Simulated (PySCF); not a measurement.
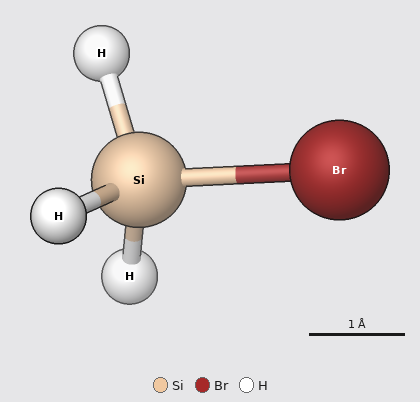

**Figure 1.** The input geometry (ball-and-stick view, seen at a tilt). Bond lengths as drawn: Br–Si 2.22 Å and H–Si 1.48 Å.

**SiH3Br: frequency calculation**

System: SiH3Br.
Method: PBE0/pcSseg-2 displacements along normal modes, gas phase (PySCF 2.14.0).

The input sets isotopic masses.

### Input file
```
{"job": {"xc": "PBE0", "basis": "pcSseg-2", "grid": 2, "temperatures": [400, 500], "kind": "vib", "mass_numbers": [28, 79, 2, 1, 1]}, "charge": 0, "multiplicity": 1}
Si    -0.154513    -0.008827    -0.014273
Br     2.059331     0.143919    -0.007063
H     -0.718846     1.348618    -0.182229
H     -0.561882    -0.879673    -1.139007
H     -0.589602    -0.592626     1.273832
```

The first line tells a small driver script what to run in PySCF; the rest is the geometry in Å.

Command:
```bash
OMP_NUM_THREADS=1 python <driver script> task.json out
```

### What the program printed
```
mode    cm-1    km/mol   phi_rrr   E(+)/cm-1  E(-)/cm-1
  1    423.97    30.14      98.0      79.93      72.94
  2    494.52    25.35      15.4      90.22      89.38
  3    612.46    22.89       2.1     111.23     111.49
  4    800.75    28.95      -0.1     144.43     144.36
  5    862.50   252.19      19.2     156.27     155.01
  6    942.43    89.70     -89.5     166.73     173.23
  7   1624.36    46.92     750.7     320.97     267.00
  8   2254.17    68.52     861.3     438.21     376.28
  9   2263.39    87.62      -4.7     408.80     409.16
```

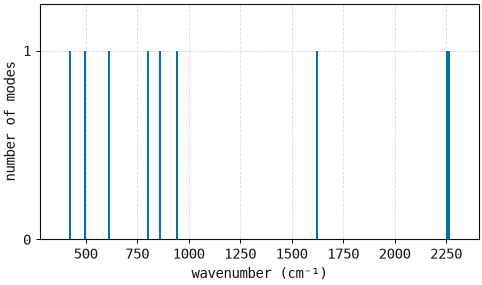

**Figure 2.** Harmonic vibrational wavenumbers from the force constants; neighbouring modes closer than 8 cm⁻¹ are counted in one stick. 9 modes from 424 to 2263 cm⁻¹, none imaginary.

### Summary

```csv
quantity,value
outcome,converged
"wavenumbers, lowest and highest",424 and 2263 cm⁻¹
hardware,"1 CPU thread, shared host"
wall time,90 s
peak memory,0.67 GiB
```

Hardware: one thread of AMD EPYC 9R45. The machine was shared with other jobs.
